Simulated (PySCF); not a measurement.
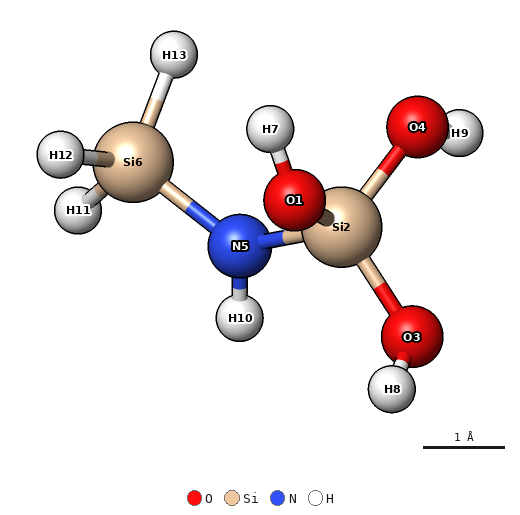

**Figure 1.** The starting structure (ball-and-stick view, seen at a tilt; atoms are numbered from 1 in the order of the input).

## Si$_{2}$NH$_{7}$O$_{3}$: geometry relaxation

- system: Si$_{2}$NH$_{7}$O$_{3}$
- method: PBE0-D3(BJ)/def2-SVP geometry optimisation, gas phase (PySCF 2.14.0)

The input
```
{"job": {"xc": "PBE0", "basis": "def2-SVP", "d3": "d3bj", "grid": 2, "kind": "geom"}, "charge": 0, "multiplicity": 1}
O      1.247090     0.720116     1.416792
Si     1.057509    -0.089971     0.024105
O      2.055757    -1.371109     0.024605
O      1.455017     0.927184    -1.177953
N     -0.567777    -0.663377    -0.174068
Si    -2.024501     0.246528    -0.043059
H      0.938302     1.619756     1.456134
H      2.261407    -1.774929     0.861977
H      1.512446     0.585509    -2.064868
H     -0.663975    -1.657286    -0.282298
H     -3.092115    -0.678137    -0.429032
H     -2.228716     0.733204     1.329941
H     -1.950443     1.402511    -0.942275
```

The first line tells a small driver script what to run in PySCF; the rest is the geometry in Å.

Launch command:
```bash
OMP_NUM_THREADS=1 python <driver script> task.json out
```

Output
```
step   0  E = -862.86561643  max force = 0.017518
step   1  E = -862.86996302  max force = 0.002719
step   2  E = -862.87029916  max force = 0.001267
step   3  E = -862.87113868  max force = 0.003707
step   4  E = -862.87201582  max force = 0.006936
step   5  E = -862.87271693  max force = 0.005406
step   6  E = -862.87344678  max force = 0.001685
step   7  E = -862.87357923  max force = 0.001512
step   8  E = -862.87407116  max force = 0.001419
step   9  E = -862.87419105  max force = 0.001803
step  10  E = -862.87433871  max force = 0.001223
step  11  E = -862.87437352  max force = 0.000699
step  12  E = -862.87440965  max force = 0.000822
step  13  E = -862.87443629  max force = 0.001400
step  14  E = -862.87447669  max force = 0.001590
step  15  E = -862.87450155  max force = 0.000956
step  16  E = -862.87451161  max force = 0.000184
optimisation converged
```

Trajectory as extended XYZ (Å, eV, eV/Å), 17 frames, from step=0 to step=16
```
13
Properties=species:S:1:pos:R:3:forces:R:3 step=0 energy=-23479.76937
O     1.2471    0.7201    1.4168    0.1669   0.1290   0.7650
Si    1.0575   -0.0900    0.0241   -0.9008  -0.4912  -0.2822
O     2.0558   -1.3711    0.0246    0.3744  -0.5845  -0.3585
O     1.4550    0.9272   -1.1780    0.2927   0.7878  -0.2274
N    -0.5678   -0.6634   -0.1741    0.6850   0.2406   0.0140
Si   -2.0245    0.2465   -0.0431    0.3698  -0.3126   0.0125
H     0.9383    1.6198    1.4561   -0.0859   0.4573   0.0798
H     2.2614   -1.7749    0.8620    0.1293  -0.1705   0.3906
H     1.5125    0.5855   -2.0649   -0.0577  -0.1432  -0.3943
H    -0.6640   -1.6573   -0.2823   -0.0270  -0.4772  -0.0233
H    -3.0921   -0.6781   -0.4290   -0.5874  -0.1861  -0.1240
H    -2.2287    0.7332    1.3299   -0.2384   0.2504   0.4420
H    -1.9504    1.4025   -0.9423   -0.1210   0.5003  -0.2943
13
Properties=species:S:1:pos:R:3:forces:R:3 step=1 energy=-23479.88765
O     1.2502    0.7655    1.4564   -0.0777  -0.0556  -0.0147
Si    1.0657   -0.0563    0.0347    0.0903   0.0700   0.0347
O     2.0602   -1.3741    0.0497   -0.0812  -0.0154   0.0309
O     1.4875    1.0139   -1.1513    0.0375  -0.0516   0.0112
N    -0.5420   -0.6415   -0.1994   -0.0634  -0.0508  -0.0404
Si   -2.0365    0.2397   -0.0793   -0.1347   0.1398   0.0054
H     1.0329    1.7020    1.4682    0.0672  -0.0470  -0.0453
H     2.3412   -1.6925    0.9124    0.0265   0.0804  -0.0259
H     1.4215    0.7034   -2.0588   -0.0663   0.0152   0.0343
H    -0.6263   -1.6532   -0.2470    0.0485   0.0336   0.0356
H    -3.1657   -0.6497   -0.4930    0.0725  -0.0177  -0.0145
H    -2.3407    0.7476    1.3009    0.0496  -0.0555  -0.0332
H    -2.0043    1.4436   -0.9711    0.0311  -0.0455   0.0219
13
Properties=species:S:1:pos:R:3:forces:R:3 step=2 energy=-23479.89680
O     1.2661    0.7586    1.4608   -0.0618  -0.0488   0.0344
Si    1.0655   -0.0566    0.0401    0.0025   0.0423  -0.0151
O     2.0470   -1.3818    0.0538   -0.0626  -0.0646   0.0031
O     1.4878    1.0079   -1.1489    0.0612   0.0098   0.0117
N    -0.5467   -0.6291   -0.1937    0.0022  -0.0363  -0.0454
Si   -2.0462    0.2446   -0.0849   -0.0311   0.0489   0.0014
H     1.0801    1.7008    1.4640    0.0552   0.0161  -0.0281
H     2.3460   -1.6796    0.9170    0.0507   0.0563   0.0074
H     1.3886    0.7021   -2.0544   -0.0652   0.0117   0.0039
H    -0.6270   -1.6404   -0.2390    0.0234  -0.0129   0.0359
H    -3.1521   -0.6600   -0.5203    0.0106  -0.0059  -0.0151
H    -2.3592    0.7316    1.2972    0.0029  -0.0155   0.0007
H    -2.0062    1.4502   -0.9693    0.0119  -0.0012   0.0051
13
Properties=species:S:1:pos:R:3:forces:R:3 step=3 energy=-23479.91964
O     1.3044    0.7321    1.4774   -0.0524   0.0233   0.1421
Si    1.0568   -0.0671    0.0599   -0.1561  -0.0626  -0.1308
O     2.0051   -1.4127    0.0750   -0.0323  -0.1762  -0.0300
O     1.4727    0.9886   -1.1363    0.1069   0.1373   0.0060
N    -0.5626   -0.6159   -0.1758    0.1358   0.0185  -0.0438
Si   -2.0656    0.2584   -0.1085    0.1815  -0.1906  -0.0130
H     1.2437    1.6886    1.4463    0.0493   0.1071   0.0046
H     2.3973   -1.6198    0.9263    0.1019   0.0215   0.0397
H     1.2422    0.7188   -2.0282   -0.0582   0.0071  -0.0464
H    -0.6334   -1.6279   -0.2022   -0.0473  -0.0571   0.0485
H    -3.1198   -0.6621   -0.6204   -0.1162   0.0354  -0.0113
H    -2.4196    0.6923    1.2748   -0.0936   0.0572   0.0534
H    -1.9773    1.4749   -0.9658   -0.0195   0.0789  -0.0189
13
Properties=species:S:1:pos:R:3:forces:R:3 step=4 energy=-23479.94351
O     1.3497    0.7053    1.4975   -0.0293   0.0912   0.2304
Si    1.0409   -0.0890    0.0913   -0.2900  -0.1290  -0.2083
O     1.9452   -1.4636    0.1186   -0.0243  -0.2199  -0.0598
O     1.4453    0.9580   -1.1166    0.1381   0.2163  -0.0038
N    -0.5856   -0.6114   -0.1416    0.2269   0.0635  -0.0110
Si   -2.0888    0.2689   -0.1474    0.3553  -0.3567  -0.0103
H     1.4915    1.6491    1.4101    0.0422   0.1614   0.0176
H     2.5053   -1.5279    0.8952    0.1337  -0.0164   0.0435
H     1.0250    0.7732   -1.9590   -0.0325  -0.0036  -0.0887
H    -0.6509   -1.6234   -0.1187   -0.1190  -0.1046   0.0599
H    -3.0905   -0.6452   -0.7609   -0.1971   0.0620  -0.0162
H    -2.5229    0.6563    1.2220   -0.1658   0.0986   0.0854
H    -1.9204    1.4980   -0.9681   -0.0381   0.1371  -0.0388
13
Properties=species:S:1:pos:R:3:forces:R:3 step=5 energy=-23479.96259
O     1.3495    0.7059    1.5040   -0.0196   0.0652   0.1678
Si    1.0301   -0.1024    0.1042   -0.2069  -0.1137  -0.1587
O     1.9266   -1.4849    0.1387   -0.0214  -0.1319  -0.0404
O     1.4282    0.9473   -1.1073    0.0804   0.1622   0.0066
N    -0.5932   -0.6318   -0.1227    0.1635   0.0605   0.0027
Si   -2.0865    0.2647   -0.1618    0.2687  -0.2780   0.0015
H     1.5729    1.6319    1.3904    0.0183   0.1217   0.0088
H     2.5741   -1.4854    0.8480    0.1061  -0.0329   0.0178
H     0.9411    0.8058   -1.9224    0.0027  -0.0095  -0.0837
H    -0.6658   -1.6427   -0.0631   -0.0999  -0.0638   0.0594
H    -3.0964   -0.6139   -0.8157   -0.1427   0.0496  -0.0148
H    -2.5666    0.6529    1.1943   -0.1271   0.0689   0.0578
H    -1.8704    1.5009   -0.9643   -0.0223   0.1015  -0.0248
13
Properties=species:S:1:pos:R:3:forces:R:3 step=6 energy=-23479.98245
O     1.3137    0.7217    1.5038   -0.0023  -0.0254  -0.0315
Si    1.0206   -0.1164    0.1057    0.0867  -0.0026   0.0003
O     1.9334   -1.4953    0.1374   -0.0467   0.0678   0.0414
O     1.4160    0.9500   -1.1007   -0.0761  -0.0111   0.0347
N    -0.5923   -0.6755   -0.1059   -0.0269  -0.0057  -0.0267
Si   -2.0672    0.2468   -0.1571   -0.0328   0.0614   0.0046
H     1.5513    1.6451    1.3760   -0.0201  -0.0239  -0.0117
H     2.6496   -1.4653    0.7794    0.0079  -0.0094  -0.0492
H     0.9310    0.8199   -1.9211    0.0571  -0.0136  -0.0122
H    -0.6850   -1.6833   -0.0046    0.0026   0.0266   0.0476
H    -3.1304   -0.5547   -0.8364    0.0294  -0.0100  -0.0048
H    -2.5916    0.6591    1.1843    0.0110  -0.0329  -0.0125
H    -1.8053    1.4963   -0.9383    0.0101  -0.0212   0.0200
13
Properties=species:S:1:pos:R:3:forces:R:3 step=7 energy=-23479.98605
O     1.3099    0.7267    1.5028    0.0142  -0.0194  -0.0385
Si    1.0171   -0.1175    0.1084    0.0778   0.0067   0.0013
O     1.9283   -1.4969    0.1403   -0.0382   0.0560   0.0309
O     1.4107    0.9473   -1.1004   -0.0751  -0.0090   0.0360
N    -0.5955   -0.6783   -0.0959   -0.0294  -0.0115  -0.0233
Si   -2.0687    0.2456   -0.1542   -0.0462   0.0664  -0.0027
H     1.5573    1.6463    1.3661   -0.0222  -0.0185  -0.0034
H     2.6735   -1.4552    0.7474   -0.0012  -0.0070  -0.0412
H     0.9324    0.8144   -1.9242    0.0560  -0.0198  -0.0057
H    -0.6909   -1.6839    0.0227    0.0086   0.0195   0.0410
H    -3.1254   -0.5469   -0.8542    0.0289  -0.0088  -0.0054
H    -2.6114    0.6452    1.1836    0.0162  -0.0335  -0.0081
H    -1.7935    1.5014   -0.9201    0.0106  -0.0210   0.0191
13
Properties=species:S:1:pos:R:3:forces:R:3 step=8 energy=-23479.99944
O     1.2900    0.7691    1.4862    0.0650   0.0073  -0.0525
Si    1.0006   -0.1124    0.1156   -0.0040   0.0401   0.0016
O     1.9087   -1.4889    0.1425   -0.0050  -0.0730  -0.0016
O     1.3818    0.9393   -1.1071   -0.0327   0.0494   0.0235
N    -0.6089   -0.6902   -0.0457   -0.0322  -0.0227   0.0108
Si   -2.0780    0.2357   -0.1220   -0.0635   0.0414  -0.0343
H     1.5327    1.6834    1.3102   -0.0124  -0.0012   0.0282
H     2.7669   -1.4192    0.5689   -0.0041   0.0315   0.0123
H     1.0070    0.7442   -1.9702    0.0136  -0.0470   0.0048
H    -0.7110   -1.6814    0.1570    0.0409  -0.0091  -0.0006
H    -3.0929   -0.5028   -0.9352    0.0075   0.0107  -0.0088
H    -2.7049    0.5367    1.2039    0.0240  -0.0245   0.0134
H    -1.7481    1.5349   -0.7817    0.0029  -0.0028   0.0034
13
Properties=species:S:1:pos:R:3:forces:R:3 step=9 energy=-23480.00270
O     1.2939    0.7845    1.4754    0.0542   0.0050  -0.0318
Si    0.9973   -0.1070    0.1138   -0.0362   0.0313  -0.0002
O     1.9054   -1.4828    0.1430   -0.0024  -0.0927  -0.0088
O     1.3711    0.9385   -1.1153   -0.0094   0.0655   0.0004
N    -0.6116   -0.6903   -0.0372   -0.0184  -0.0071   0.0164
Si   -2.0843    0.2318   -0.1104   -0.0189   0.0065  -0.0196
H     1.5219    1.7013    1.2946   -0.0077   0.0053   0.0225
H     2.7782   -1.4068    0.5369    0.0030   0.0353   0.0220
H     1.0380    0.7099   -1.9871    0.0002  -0.0405   0.0003
H    -0.7077   -1.6799    0.1762    0.0303  -0.0138  -0.0047
H    -3.0861   -0.4872   -0.9565   -0.0018   0.0147  -0.0085
H    -2.7235    0.4878    1.2185    0.0071  -0.0128   0.0114
H    -1.7488    1.5485   -0.7295    0.0000   0.0032   0.0005
13
Properties=species:S:1:pos:R:3:forces:R:3 step=10 energy=-23480.00672
O     1.3097    0.8104    1.4489    0.0157  -0.0056   0.0094
Si    0.9924   -0.0959    0.1034   -0.0492   0.0044  -0.0041
O     1.9033   -1.4709    0.1413    0.0076  -0.0629  -0.0211
O     1.3466    0.9388   -1.1400    0.0296   0.0439  -0.0281
N    -0.6138   -0.6918   -0.0291   -0.0043   0.0177   0.0188
Si   -2.0936    0.2228   -0.0856    0.0430  -0.0408   0.0095
H     1.5000    1.7352    1.2678   -0.0022   0.0111   0.0011
H     2.7849   -1.3771    0.5114    0.0080   0.0223   0.0249
H     1.0868    0.6451   -2.0173   -0.0191  -0.0099  -0.0072
H    -0.6933   -1.6828    0.1852    0.0014  -0.0043  -0.0005
H    -3.0783   -0.4496   -0.9877   -0.0114   0.0109  -0.0060
H    -2.7466    0.3920    1.2501   -0.0186   0.0042   0.0003
H    -1.7545    1.5718   -0.6263   -0.0007   0.0091   0.0031
13
Properties=species:S:1:pos:R:3:forces:R:3 step=11 energy=-23480.00767
O     1.3206    0.8149    1.4393    0.0049  -0.0062   0.0101
Si    0.9931   -0.0935    0.0978   -0.0285   0.0033  -0.0088
O     1.9049   -1.4693    0.1393    0.0092  -0.0201  -0.0211
O     1.3405    0.9384   -1.1512    0.0263   0.0075  -0.0174
N    -0.6130   -0.6913   -0.0273   -0.0054   0.0105   0.0181
Si   -2.0952    0.2194   -0.0770    0.0360  -0.0227   0.0053
H     1.5016    1.7419    1.2597   -0.0039   0.0065  -0.0045
H     2.7823   -1.3670    0.5180    0.0020   0.0071   0.0169
H     1.0838    0.6318   -2.0253   -0.0173   0.0048  -0.0044
H    -0.6871   -1.6841    0.1804   -0.0042  -0.0013   0.0051
H    -3.0764   -0.4367   -0.9951   -0.0057   0.0049  -0.0031
H    -2.7550    0.3660    1.2583   -0.0133   0.0004  -0.0024
H    -1.7564    1.5777   -0.5946    0.0000   0.0053   0.0063
13
Properties=species:S:1:pos:R:3:forces:R:3 step=12 energy=-23480.00865
O     1.3360    0.8204    1.4239   -0.0041  -0.0030   0.0048
Si    0.9940   -0.0923    0.0888    0.0154  -0.0047  -0.0166
O     1.9098   -1.4675    0.1332    0.0108   0.0418  -0.0154
O     1.3285    0.9356   -1.1690    0.0095  -0.0422   0.0040
N    -0.6112   -0.6944   -0.0206   -0.0046  -0.0033   0.0167
Si   -2.0932    0.2150   -0.0622   -0.0046   0.0099  -0.0078
H     1.5046    1.7497    1.2428   -0.0058  -0.0012  -0.0069
H     2.7814   -1.3522    0.5229   -0.0072  -0.0151   0.0036
H     1.0603    0.6193   -2.0366   -0.0100   0.0200   0.0017
H    -0.6802   -1.6891    0.1801   -0.0048   0.0079   0.0095
H    -3.0686   -0.4118   -1.0074    0.0027  -0.0004  -0.0005
H    -2.7693    0.3294    1.2683    0.0015  -0.0080  -0.0014
H    -1.7484    1.5862   -0.5419    0.0011  -0.0016   0.0083
13
Properties=species:S:1:pos:R:3:forces:R:3 step=13 energy=-23480.00937
O     1.3524    0.8263    1.4081   -0.0050   0.0007   0.0016
Si    0.9962   -0.0920    0.0805    0.0330  -0.0053  -0.0211
O     1.9153   -1.4662    0.1246    0.0060   0.0720  -0.0079
O     1.3178    0.9305   -1.1860   -0.0033  -0.0612   0.0136
N    -0.6096   -0.6954   -0.0102   -0.0014  -0.0150   0.0137
Si   -2.0924    0.2118   -0.0474   -0.0230   0.0292  -0.0143
H     1.5095    1.7567    1.2226   -0.0058  -0.0071  -0.0053
H     2.7839   -1.3437    0.5195   -0.0127  -0.0259  -0.0049
H     1.0323    0.6119   -2.0474   -0.0038   0.0245   0.0058
H    -0.6753   -1.6907    0.1885   -0.0040   0.0067   0.0109
H    -3.0588   -0.3881   -1.0193    0.0086  -0.0015   0.0012
H    -2.7854    0.2927    1.2770    0.0114  -0.0130   0.0002
H    -1.7421    1.5947   -0.4883    0.0000  -0.0041   0.0064
13
Properties=species:S:1:pos:R:3:forces:R:3 step=14 energy=-23480.01047
O     1.3806    0.8377    1.3778   -0.0040   0.0048  -0.0026
Si    0.9994   -0.0923    0.0654    0.0451  -0.0136  -0.0218
O     1.9255   -1.4620    0.1048    0.0009   0.0817   0.0037
O     1.2930    0.9190   -1.2170   -0.0175  -0.0562   0.0208
N    -0.6066   -0.6997    0.0128    0.0031  -0.0212   0.0061
Si   -2.0884    0.2077   -0.0185   -0.0401   0.0338  -0.0147
H     1.5147    1.7697    1.1817   -0.0023  -0.0091   0.0004
H     2.7932   -1.3322    0.5000   -0.0134  -0.0314  -0.0122
H     0.9738    0.6013   -2.0669    0.0039   0.0197   0.0073
H    -0.6679   -1.6947    0.2141   -0.0016   0.0091   0.0082
H    -3.0358   -0.3378   -1.0407    0.0101   0.0006   0.0006
H    -2.8116    0.2219    1.2918    0.0181  -0.0137   0.0032
H    -1.7262    1.6097   -0.3828   -0.0023  -0.0047   0.0011
13
Properties=species:S:1:pos:R:3:forces:R:3 step=15 energy=-23480.01115
O     1.4018    0.8459    1.3568   -0.0005   0.0038  -0.0038
Si    1.0024   -0.0920    0.0555    0.0261  -0.0080  -0.0117
O     1.9311   -1.4590    0.0882   -0.0033   0.0492   0.0066
O     1.2755    0.9109   -1.2370   -0.0162  -0.0238   0.0126
N    -0.6043   -0.6996    0.0311    0.0036  -0.0163  -0.0002
Si   -2.0876    0.2059    0.0015   -0.0213   0.0206  -0.0081
H     1.5209    1.7784    1.1534    0.0011  -0.0070   0.0041
H     2.8023   -1.3321    0.4759   -0.0087  -0.0200  -0.0098
H     0.9343    0.5969   -2.0794    0.0044   0.0078   0.0042
H    -0.6633   -1.6932    0.2391   -0.0013   0.0013   0.0049
H    -3.0189   -0.3034   -1.0538    0.0069   0.0020  -0.0002
H    -2.8287    0.1704    1.3010    0.0132  -0.0088   0.0033
H    -1.7217    1.6194   -0.3098   -0.0040  -0.0007  -0.0020
13
Properties=species:S:1:pos:R:3:forces:R:3 step=16 energy=-23480.01142
O     1.4133    0.8502    1.3459    0.0005  -0.0003  -0.0038
Si    1.0032   -0.0913    0.0505    0.0062  -0.0058  -0.0001
O     1.9327   -1.4564    0.0766   -0.0003   0.0095   0.0022
O     1.2618    0.9081   -1.2466   -0.0074   0.0056   0.0028
N    -0.6032   -0.7005    0.0424    0.0023  -0.0034  -0.0027
Si   -2.0865    0.2055    0.0129   -0.0035  -0.0011  -0.0010
H     1.5245    1.7829    1.1396    0.0028  -0.0018   0.0043
H     2.8094   -1.3346    0.4525   -0.0012  -0.0058  -0.0030
H     0.9131    0.5949   -2.0860    0.0013  -0.0014   0.0003
H    -0.6610   -1.6927    0.2577   -0.0014   0.0024   0.0010
H    -3.0081   -0.2825   -1.0608    0.0004   0.0024  -0.0013
H    -2.8355    0.1400    1.3062    0.0028  -0.0014   0.0026
H    -1.7197    1.6248   -0.2686   -0.0025   0.0013  -0.0013
```

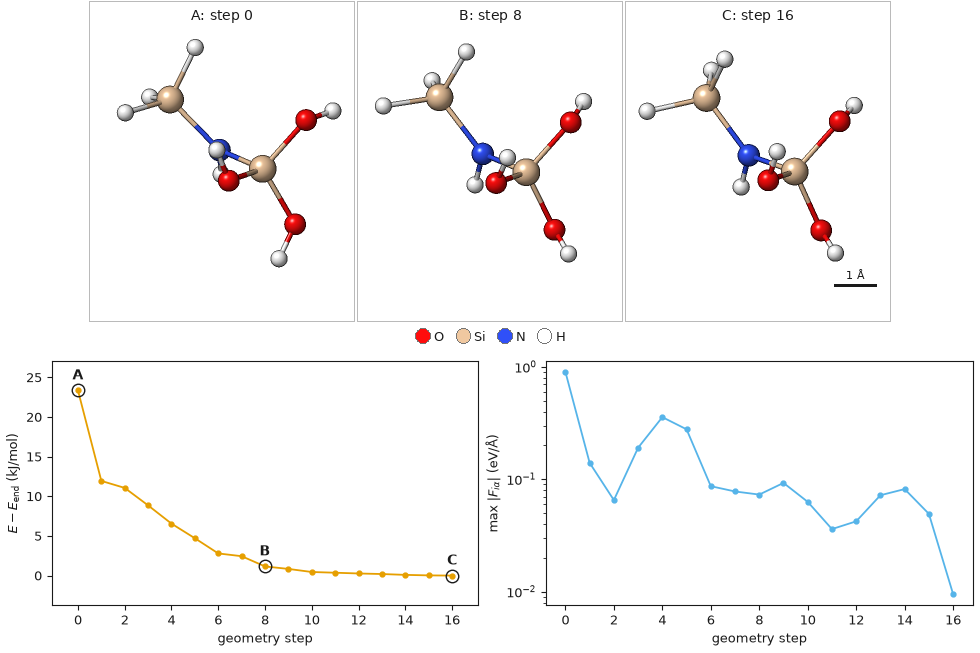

**Figure 2.** Frames of the relaxation (ball-and-stick view, seen at an oblique angle) above the curves, on which the letters mark them (steps are counted from 0).

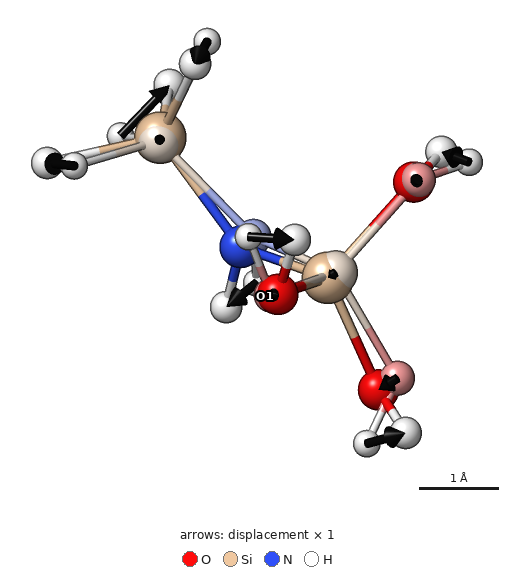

**Figure 3.** Start (faint) and end (solid) with the displacements as black arrows, at true length (ball-and-stick view, seen at an oblique angle). The two geometries are laid on each other by the best rigid fit. After 16 geometry steps the energy has fallen by 23.4 kJ/mol. Largest force component: 0.9 eV/Å at the start, 0.0095 eV/Å at the end. The largest move after the best rigid fit is that of H11, 0.91 Å. Largest moves by element: H 0.91 Å, O 0.30 Å, N 0.21 Å, Si 0.12 Å. Distances before and after: Si2–O4 1.624 → 1.658 Å, Si6–H11 1.464 → 1.497 Å, O1–Si2 1.622 → 1.653 Å, Si6–H13 1.466 → 1.493 Å. Among the angles that change: N5–Si6–H11 105.2° → 111.6°, O3–Si2–O4 110.1° → 115.0°, O3–Si2–N5 108.4° → 103.5°. (Atoms are counted from 1 in the order of the input.)

Key numbers

```json
{"quantity": "outcome", "value": "converged"}
{"quantity": "total energy", "value": "−862.874512 hartree"}
{"quantity": "dipole moment", "value": "0.85 D"}
{"quantity": "point group", "value": "C1"}
{"quantity": "hardware", "value": "1 CPU thread, shared host"}
{"quantity": "wall time", "value": "2.4 min"}
{"quantity": "peak memory", "value": "0.68 GiB"}
```

Hardware: one thread of Arm Neoverse V1. The machine was shared with other jobs.
